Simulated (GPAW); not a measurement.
**Work function of 1T-BiSI monolayer at several levels**

Aim: the work function of both faces of 1T-BiSI monolayer, and its spread over functionals and bases. Where a layer proves gapped, the work function hangs on where the smearing puts the Fermi level, and the band edges take its place.

Calculated with GPAW 26.7.0; GPAW, PAW setups; layer in a repeated cell with vacuum, relaxation of atoms and in-plane cell, in the first sound run; inputs show where later runs differ.

## Step 1: Starting point

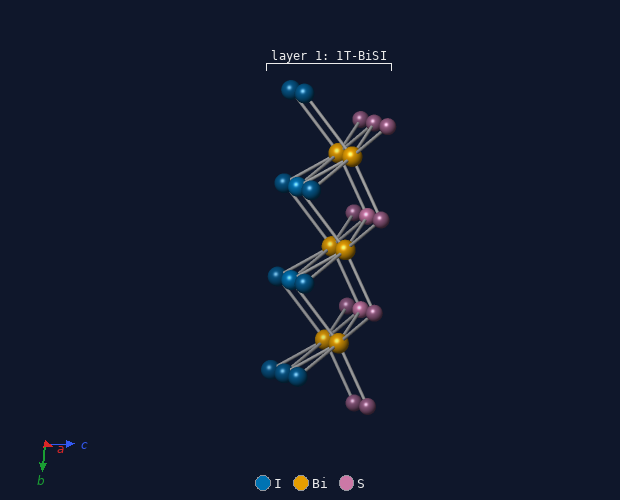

The cell as given, from the side, with the c axis across the page (iodine blue, bismuth orange, sulfur pink). 1×2×1 cells are drawn. Some periodic images of atoms are drawn too.

The cell holds 3 atoms: 1 I, 1 Bi and 1 S. Its edges and angles: a = 4.237 Å, b = 4.237 Å, c = 18.971 Å, α = 90.0°, β = 90.0°, γ = 120.0°. Vacuum lies along c.

Structure file:

```cif
data_structure
_symmetry_space_group_name_H-M 'P 1'
_symmetry_Int_Tables_number 1
_cell_length_a 4.2370
_cell_length_b 4.2370
_cell_length_c 18.9713
_cell_angle_alpha 90.000
_cell_angle_beta 90.000
_cell_angle_gamma 120.000
_cell_volume 294.95
loop_
_atom_site_label
_atom_site_type_symbol
_atom_site_fract_x
_atom_site_fract_y
_atom_site_fract_z
_atom_site_occupancy
I1 I 0.66667 0.33333 0.42169 1
Bi2 Bi 0.00000 0.00000 0.51916 1
S3 S 0.33333 0.66667 0.57831 1
```

## Step 2: Relaxing the atoms

The atoms are relaxed first, since the surface dipole, and with it the work function, follows the positions of the outer layers.

File run.py:

```python
import json
import numpy as np
from ase import Atoms
from ase.filters import FrechetCellFilter
from ase.optimize import BFGS
from gpaw import GPAW, PW

slab = Atoms(
    ['I', 'Bi', 'S'],
    positions=[
        [2.11850, 1.22312, 8.00000],
        [0.00000, 0.00000, 9.84917],
        [-0.00000, 2.44623, 10.97129]],
    cell=[[4.237, 0.0, 0.0], [-2.1185, 3.66935, 0.0], [0.0, 0.0, 18.9713]],
    pbc=[True, True, True])

slab.calc = GPAW(mode=PW(600), xc='PBE', kpts={'size': (9, 9, 1), 'gamma': True},
                 occupations={'name': 'fermi-dirac', 'width': 0.05}, nbands='160%',
                 convergence={'density': 1e-05}, maxiter=200,
                 symmetry={'tolerance': 1e-3}, txt='slab.txt')
result = {}
# The in-plane cell is free; stress needs a cell that repeats along all three vectors
path = []
opt = BFGS(FrechetCellFilter(slab, mask=[1, 1, 0, 0, 0, 1]), maxstep=0.2)
opt.attach(lambda: path.append((slab.get_potential_energy(), slab.positions.tolist(), slab.get_forces().tolist())))
result['relaxed'] = bool(opt.run(fmax=0.02, steps=45))
result['path'] = path
result['cell'] = slab.cell.tolist()
print('in-plane lattice', slab.cell.cellpar().round(4)[[0, 1, 5]])
energy = slab.get_potential_energy()
fermi = slab.calc.get_fermi_level()
v = slab.calc.get_electrostatic_potential().mean((0, 1)) - fermi
n = slab.calc.get_pseudo_density().mean((0, 1))
L = slab.cell[2, 2]
z = np.arange(len(v)) * L / len(v)
low, high = slab.positions[:, 2].min(), slab.positions[:, 2].max()
below, above = np.interp([low - 5.8, high + 5.8], z, v)
slopes = [np.interp(x, z, np.gradient(v, z)) for x in (low - 5.8, high + 5.8)]
eps = np.array([[slab.calc.get_eigenvalues(k, s) for k in range(len(slab.calc.get_ibz_k_points()))]
                for s in range(slab.calc.get_number_of_spins())]) - fermi
top, bottom = eps[eps < 0].max(), eps[eps > 0].min()
dipole = slab.get_dipole_moment()[2]
print(f'energy {energy:.4f} eV, Fermi level {fermi:.4f} eV, dipole {dipole:.5f} e A')
print(f'potential 5.8 A off the faces, from the Fermi level: lower {below:.4f} eV, upper {above:.4f} eV')
print(f'slope of the potential there: lower {slopes[0]:.5f}, upper {slopes[1]:.5f} eV/A')
print(f'nearest levels on the mesh: {top:.4f} and {bottom:.4f} eV')
print('magnetic moment', round(slab.get_magnetic_moment(), 3))
result.update(energy=energy, fermi=fermi, dipole=dipole, below=below, above=above, slopes=slopes, edges=[top, bottom],
              z=z.tolist(), v=v.tolist(), n=n.tolist(), positions=slab.positions.tolist(),
              forces=slab.get_forces(apply_constraint=False).tolist(), moments=slab.get_magnetic_moments().tolist())
json.dump(result, open('result.json', 'w'))
```

The run is started by

```console
$ OMP_NUM_THREADS=1 OPENBLAS_NUM_THREADS=1 python run.py
```

Output:

```text
Step          Energy          fmax
BFGS:    0      -11.115330        1.727501
BFGS:    1      -11.201296        1.435599
BFGS:    2      -11.387136        0.412128
BFGS:    3      -11.398742        0.292267
BFGS:    4      -11.407092        0.366594
BFGS:    5      -11.422577        0.424295
BFGS:    6      -11.444206        0.389851
BFGS:    7      -11.461951        0.232538
BFGS:    8      -11.470083        0.077694
BFGS:    9      -11.470973        0.004377
in-plane lattice [  4.1894   4.1894 120.    ]
energy -11.4710 eV, Fermi level -1.9178 eV, dipole -0.04856 e A
potential 5.8 A off the faces, from the Fermi level: lower 5.2415 eV, upper 5.3591 eV
slope of the potential there: lower -0.03055, upper -0.03052 eV/A
nearest levels on the mesh: -1.0332 and 0.9009 eV
magnetic moment 0.0
```

Wall time 7.7 min (1 thread of Arm Neoverse V1, shared host); peak memory 0.42 GiB.

Numbers from this step:

| Quantity | Value |
| --- | --- |
| dipole along the normal | -0.04856 e·Å |
| levels nearest the Fermi level on the mesh | -1.033, 0.9009 eV from the Fermi level |

Electrostatic potential energy of an electron (without an applied field's), less the Fermi level, planar mean against z:

| z (Å) | electrostatic potential energy of an electron (without an applied field's), less the Fermi level, planar mean (eV) |
| --- | --- |
| 0 | 5.30 |
| 1 | 5.27 |
| 2 | 5.24 |
| 3 | 5.21 |
| 4 | 5.18 |
| 5 | 5.13 |
| 6 | 4.80 |
| 7 | -0.863 |
| 8 | -10.1 |
| 9 | -1.26 |
| 10 | -14.3 |
| 11 | -8.69 |
| 12 | 2.61 |
| 13 | 5.35 |
| 14 | 5.44 |
| 15 | 5.42 |
| 16 | 5.39 |
| 17 | 5.36 |
| 18 | 5.33 |

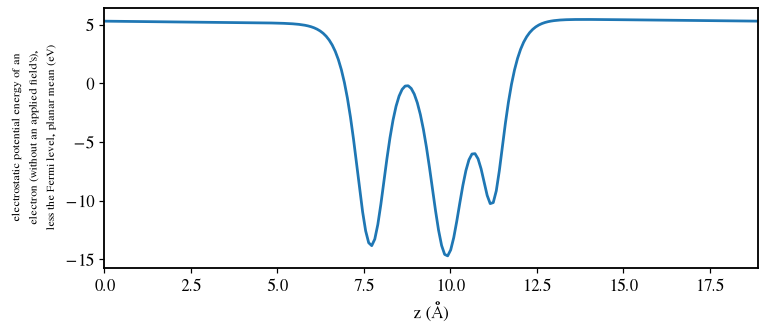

Electrostatic potential energy of an electron (without an applied field's), less the Fermi level, planar mean against z.

The pseudo valence density, planar mean oscillates, so the rows of the table below give means over windows of 1 Å about each position, cut where the curve ends. Its maxima inside the range that stand out by 2 % of the span (Å: e/Å³): 7.2: 0.254, 8.3: 0.273, 9.8: 0.963. Its minima: 7.7: 0.123, 8.8: 0.181.

Pseudo valence density, planar mean against z; means over each step:

| z (Å) | pseudo valence density, planar mean (e/Å³) |
| --- | --- |
| 4 | 5.7e-5 |
| 5 | 0.00117 |
| 6 | 0.0225 |
| 7 | 0.179 |
| 8 | 0.207 |
| 9 | 0.248 |
| 10 | 0.719 |
| 11 | 0.315 |
| 12 | 0.140 |
| 13 | 0.0106 |
| 14 | 5.0e-4 |
| 15 | 2.5e-5 |

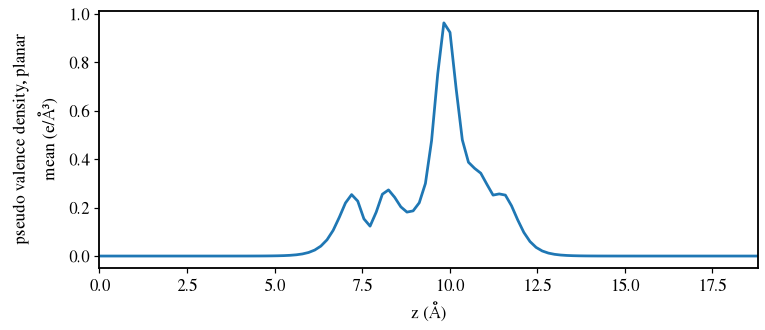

Pseudo valence density, planar mean against z.

The relaxation lowered the energy of the cell by 0.356 eV (energies extrapolated to zero smearing; the optimiser's log prints free energies). The largest force left on a free atom is 0.0044 eV/Å.

## Step 3: Plane waves, PBE

The work function is the vacuum plateau of the electrostatic potential less the Fermi level; a dipole layer lets the two faces have plateaus of their own.

This step: GPAW, PAW setups; slab in vacuum (GPAW 26.7.0).

The cell differs from the one that the last finished run ended in (c 18.971 → 19.520 Å).

run.py: that of step 2 with these lines changed.

```diff
@@ -3,4 +3,2 @@
 from ase import Atoms
-from ase.filters import FrechetCellFilter
-from ase.optimize import BFGS
 from gpaw import GPAW, PW
@@ -10,21 +8,14 @@
     positions=[
-        [2.11850, 1.22312, 8.00000],
-        [0.00000, 0.00000, 9.84917],
-        [-0.00000, 2.44623, 10.97129]],
-    cell=[[4.237, 0.0, 0.0], [-2.1185, 3.66935, 0.0], [0.0, 0.0, 18.9713]],
-    pbc=[True, True, True])
+        [2.09468, 1.20936, 8.00000],
+        [-0.00000, 0.00000, 10.18494],
+        [0.00000, 2.41872, 11.52005]],
+    cell=[[4.18935, -0.0, 0.0], [-2.09468, 3.62808, 0.0], [0.0, 0.0, 19.52]],
+    pbc=[True, True, False])
 
-slab.calc = GPAW(mode=PW(600), xc='PBE', kpts={'size': (9, 9, 1), 'gamma': True},
+slab.calc = GPAW(mode=PW(400), xc='PBE', kpts={'size': (9, 9, 1), 'gamma': True},
                  occupations={'name': 'fermi-dirac', 'width': 0.05}, nbands='160%',
                  convergence={'density': 1e-05}, maxiter=200,
+                 poissonsolver={'dipolelayer': 'xy'},
                  symmetry={'tolerance': 1e-3}, txt='slab.txt')
 result = {}
-# The in-plane cell is free; stress needs a cell that repeats along all three vectors
-path = []
-opt = BFGS(FrechetCellFilter(slab, mask=[1, 1, 0, 0, 0, 1]), maxstep=0.2)
-opt.attach(lambda: path.append((slab.get_potential_energy(), slab.positions.tolist(), slab.get_forces().tolist())))
-result['relaxed'] = bool(opt.run(fmax=0.02, steps=45))
-result['path'] = path
-result['cell'] = slab.cell.tolist()
-print('in-plane lattice', slab.cell.cellpar().round(4)[[0, 1, 5]])
 energy = slab.get_potential_energy()
```

Output:

```text
energy -11.4155 eV, Fermi level -2.0277 eV, dipole -0.03471 e A
potential 5.8 A off the faces, from the Fermi level: lower 5.1095 eV, upper 5.5238 eV
slope of the potential there: lower 0.00007, upper 0.00014 eV/A
nearest levels on the mesh: -1.0200 and 0.9131 eV
magnetic moment 0.0
```

The job ended after 26 s (1 thread; peak memory 0.22 GiB).

This step gave:

```
dipole along the normal                    : -0.03471 e·Å
levels nearest the Fermi level on the mesh : -1.020, 0.9131 eV from the Fermi level
upper work function                        : 5.524 eV
lower work function                        : 5.109 eV
upper ionisation energy                    : 6.544 eV
```

Electrostatic potential energy of an electron (without an applied field's), less the Fermi level, planar mean against z:

| z (Å) | electrostatic potential energy of an electron (without an applied field's), less the Fermi level, planar mean (eV) |
| --- | --- |
| 0 | 5.32 |
| 2 | 5.11 |
| 4 | 5.11 |
| 6 | 4.98 |
| 8 | -13.7 |
| 10 | -13.1 |
| 12 | -1.15 |
| 14 | 5.51 |
| 16 | 5.52 |
| 18 | 5.52 |

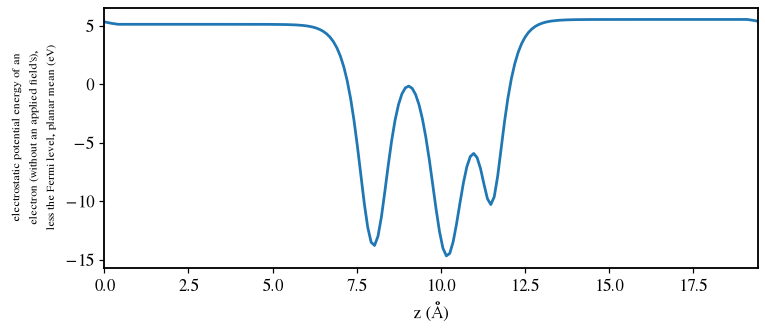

Electrostatic potential energy of an electron (without an applied field's), less the Fermi level, planar mean against z.

The pseudo valence density, planar mean oscillates, so the rows of the table below give means over windows of 2 Å about each position, cut where the curve ends. Its maxima inside the range that stand out by 2 % of the span (Å: e/Å³): 7.5: 0.254, 8.5: 0.274, 10.2: 0.978. Its minima: 7.9: 0.129, 9.2: 0.180.

The pseudo valence density, planar mean by z; means over each step:

| z (Å) | pseudo valence density, planar mean (e/Å³) |
| --- | --- |
| 4 | 5.8e-5 |
| 6 | 0.0219 |
| 8 | 0.204 |
| 10 | 0.502 |
| 12 | 0.190 |
| 14 | 0.00295 |
| 16 | 7.1e-6 |

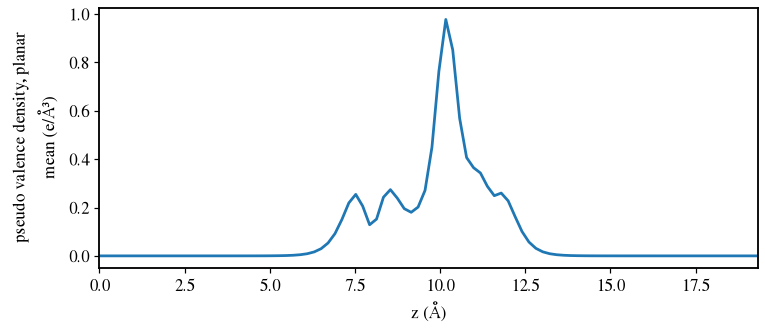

Pseudo valence density, planar mean, plotted against z.

The layer is gapped, so the Fermi level lies somewhere inside the gap, set by smearing and numerics, and these work functions are no property of the material; the band edges below the vacuum level are. The potential is flat to 1.4e-4 eV/Å where it is read, so the vacuum is wide enough.

## Step 4: Self-consistent run: xc = "vdW-DF2"

The same geometry under vdW-DF2, to see how far the functional moves the levels against the vacuum (the van der Waals functionals take revPBE setups).

run.py: that of step 3 with these lines changed.

```diff
@@ -14,3 +14,3 @@
 
-slab.calc = GPAW(mode=PW(400), xc='PBE', kpts={'size': (9, 9, 1), 'gamma': True},
+slab.calc = GPAW(mode=PW(400), xc='vdW-DF2', kpts={'size': (9, 9, 1), 'gamma': True},
                  occupations={'name': 'fermi-dirac', 'width': 0.05}, nbands='160%',
```

Output:

```text
energy -314.1008 eV, Fermi level -2.2684 eV, dipole -0.03602 e A
potential 5.8 A off the faces, from the Fermi level: lower 5.4606 eV, upper 5.8905 eV
slope of the potential there: lower 0.00005, upper 0.00015 eV/A
nearest levels on the mesh: -1.0133 and 0.9214 eV
magnetic moment 0.0
```

Elapsed: 36 s, on 1 thread; peak memory 0.42 GiB.

Numbers from this step:

- dipole along the normal: -0.03602 e·Å
- levels nearest the Fermi level on the mesh: -1.013, 0.9214 eV from the Fermi level
- upper work function: 5.890 eV
- lower work function: 5.461 eV
- upper ionisation energy: 6.904 eV

Electrostatic potential energy of an electron (without an applied field's), less the Fermi level, planar mean against z:

| z (Å) | electrostatic potential energy of an electron (without an applied field's), less the Fermi level, planar mean (eV) |
| --- | --- |
| 0 | 5.68 |
| 2 | 5.46 |
| 4 | 5.46 |
| 6 | 5.30 |
| 8 | -13.7 |
| 10 | -13.3 |
| 12 | -0.978 |
| 14 | 5.87 |
| 16 | 5.89 |
| 18 | 5.89 |

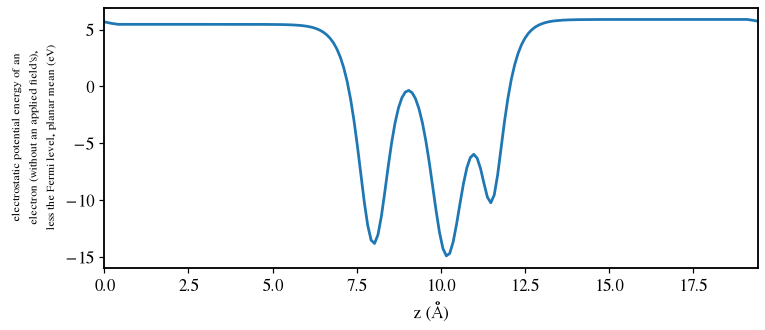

Electrostatic potential energy of an electron (without an applied field's), less the Fermi level, planar mean, plotted against z.

The pseudo valence density, planar mean oscillates, so the rows of the table below give means over windows of 1 Å about each position, cut where the curve ends. Its maxima inside the range that stand out by 2 % of the span (Å: e/Å³): 7.5: 0.254, 8.5: 0.274, 10.2: 0.977. Its minima: 7.9: 0.129, 9.2: 0.179.

Table of pseudo valence density, planar mean by z; means over each step:

| z (Å) | pseudo valence density, planar mean (e/Å³) |
| --- | --- |
| 4 | 3.3e-5 |
| 5 | 5.9e-4 |
| 6 | 0.0104 |
| 7 | 0.128 |
| 8 | 0.197 |
| 9 | 0.218 |
| 10 | 0.664 |
| 11 | 0.396 |
| 12 | 0.200 |
| 13 | 0.0272 |
| 14 | 0.00145 |
| 15 | 7.6e-5 |

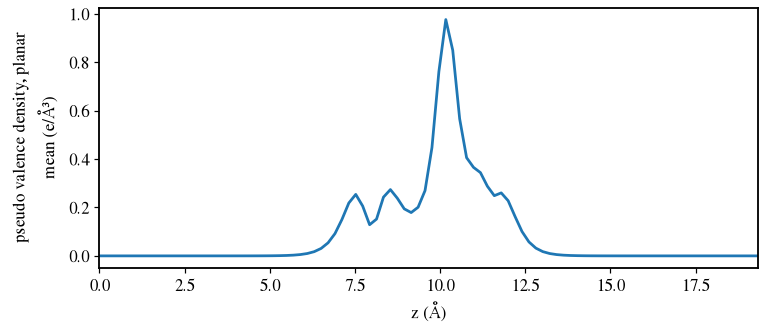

Pseudo valence density, planar mean against z.

Force by atom:

| atom | x (eV/Å) | y (eV/Å) | z (eV/Å) | size |
| --- | --- | --- | --- | --- |
| I1 | 0.000 | 0.000 | -0.603 | 0.603 |
| Bi2 | 0.000 | 0.000 | 0.062 | 0.062 |
| S3 | 0.000 | 0.000 | 0.542 | 0.542 |

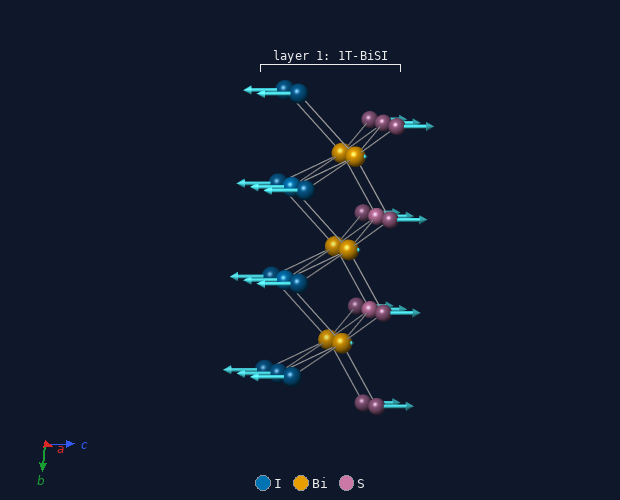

Force as arrows, the longest 0.603 eV/Å. 1×2×1 cells are drawn. Some periodic images of atoms are drawn too.

The highest filled level lies 1.01 eV under the Fermi level, so the ionisation energy from the upper face is 5.890 + 1.01 = 6.904 eV, against 6.544 eV in the base run.

## Step 5: Self-consistent run: xc = "RPBE"

The same geometry under RPBE, to see how far the functional moves the levels against the vacuum.

run.py: that of step 4 with these lines changed.

```diff
@@ -14,3 +14,3 @@
 
-slab.calc = GPAW(mode=PW(400), xc='vdW-DF2', kpts={'size': (9, 9, 1), 'gamma': True},
+slab.calc = GPAW(mode=PW(400), xc='RPBE', kpts={'size': (9, 9, 1), 'gamma': True},
                  occupations={'name': 'fermi-dirac', 'width': 0.05}, nbands='160%',
```

Output:

```text
energy -10.5841 eV, Fermi level -1.9028 eV, dipole -0.03510 e A
potential 5.8 A off the faces, from the Fermi level: lower 4.9888 eV, upper 5.4077 eV
slope of the potential there: lower 0.00007, upper 0.00014 eV/A
nearest levels on the mesh: -1.0627 and 0.9450 eV
magnetic moment 0.0
```

Run time: 26 s. Hardware: 1 thread; peak memory 0.22 GiB.

Numbers from this step:

* dipole along the normal: -0.03510 e·Å
* levels nearest the Fermi level on the mesh: -1.063, 0.9450 eV from the Fermi level
* upper work function: 5.408 eV
* lower work function: 4.989 eV
* upper ionisation energy: 6.470 eV

The highest filled level lies 1.06 eV under the Fermi level, so the ionisation energy from the upper face is 5.408 + 1.06 = 6.470 eV, against 6.544 eV in the base run.

## Step 6: OptPBE vdW: xc = "optPBE-vdW"

The same geometry under optPBE-vdW, to see how far the functional moves the levels against the vacuum (the van der Waals functionals take revPBE setups).

run.py: that of step 5 with these lines changed.

```diff
@@ -14,3 +14,3 @@
 
-slab.calc = GPAW(mode=PW(400), xc='RPBE', kpts={'size': (9, 9, 1), 'gamma': True},
+slab.calc = GPAW(mode=PW(400), xc='optPBE-vdW', kpts={'size': (9, 9, 1), 'gamma': True},
                  occupations={'name': 'fermi-dirac', 'width': 0.05}, nbands='160%',
```

Output:

```text
energy -47.1864 eV, Fermi level -2.1692 eV, dipole -0.03492 e A
potential 5.8 A off the faces, from the Fermi level: lower 5.3065 eV, upper 5.7233 eV
slope of the potential there: lower 0.00006, upper 0.00014 eV/A
nearest levels on the mesh: -1.0281 and 0.9362 eV
magnetic moment 0.0
```

Wall time 36 s (1 thread); peak memory 0.42 GiB.

Numbers from this step:

| Property | Result |
| --- | --- |
| dipole along the normal | -0.03492 e·Å |
| levels nearest the Fermi level on the mesh | -1.028, 0.9362 eV from the Fermi level |
| upper work function | 5.723 eV |
| lower work function | 5.307 eV |
| upper ionisation energy | 6.751 eV |

The highest filled level lies 1.03 eV under the Fermi level, so the ionisation energy from the upper face is 5.723 + 1.03 = 6.751 eV, against 6.544 eV in the base run.

## Step 7: Self-consistent run: xc = "LDA"

The same geometry under LDA, to see how far the functional moves the levels against the vacuum.

run.py: that of step 6 with these lines changed.

```diff
@@ -14,3 +14,3 @@
 
-slab.calc = GPAW(mode=PW(400), xc='optPBE-vdW', kpts={'size': (9, 9, 1), 'gamma': True},
+slab.calc = GPAW(mode=PW(400), xc='LDA', kpts={'size': (9, 9, 1), 'gamma': True},
                  occupations={'name': 'fermi-dirac', 'width': 0.05}, nbands='160%',
```

Output:

```text
energy -12.9484 eV, Fermi level -2.3321 eV, dipole -0.03199 e A
potential 5.8 A off the faces, from the Fermi level: lower 5.4106 eV, upper 5.7926 eV
slope of the potential there: lower 0.00006, upper 0.00013 eV/A
nearest levels on the mesh: -0.9515 and 0.8481 eV
magnetic moment 0.0
```

Run time: 25 s. Hardware: 1 thread; peak memory 0.21 GiB.

This step gave:

* dipole along the normal: -0.03199 e·Å
* levels nearest the Fermi level on the mesh: -0.9515, 0.8481 eV from the Fermi level
* upper work function: 5.793 eV
* lower work function: 5.411 eV
* upper ionisation energy: 6.744 eV

Electrostatic potential energy of an electron (without an applied field's), less the Fermi level, planar mean against z:

| z (Å) | electrostatic potential energy of an electron (without an applied field's), less the Fermi level, planar mean (eV) |
| --- | --- |
| 0 | 5.60 |
| 1 | 5.41 |
| 2 | 5.41 |
| 3 | 5.41 |
| 4 | 5.41 |
| 5 | 5.40 |
| 6 | 5.28 |
| 7 | 2.81 |
| 8 | -13.4 |
| 9 | 0.150 |
| 10 | -12.7 |
| 11 | -5.65 |
| 12 | -0.880 |
| 13 | 5.46 |
| 14 | 5.78 |
| 15 | 5.79 |
| 16 | 5.79 |
| 17 | 5.79 |
| 18 | 5.79 |
| 19 | 5.79 |

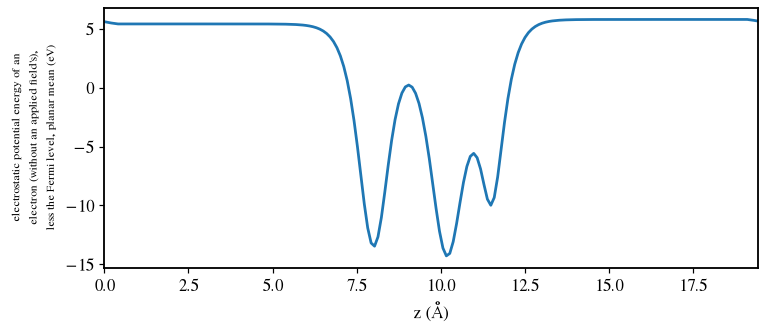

Electrostatic potential energy of an electron (without an applied field's), less the Fermi level, planar mean against z.

The highest filled level lies 0.951 eV under the Fermi level, so the ionisation energy from the upper face is 5.793 + 0.951 = 6.744 eV, against 6.544 eV in the base run.

[end of part 1 of 2]

[Logs are printed without paths, hosts, clocks, repeated set-up lines and the standing remarks that a program may print on its own settings, such as how far it seeks lower states.]

[Hosts, paths, dates, database ids (printed as entryN), source tags and the programs' standing remarks are cut or masked in the printed files.]
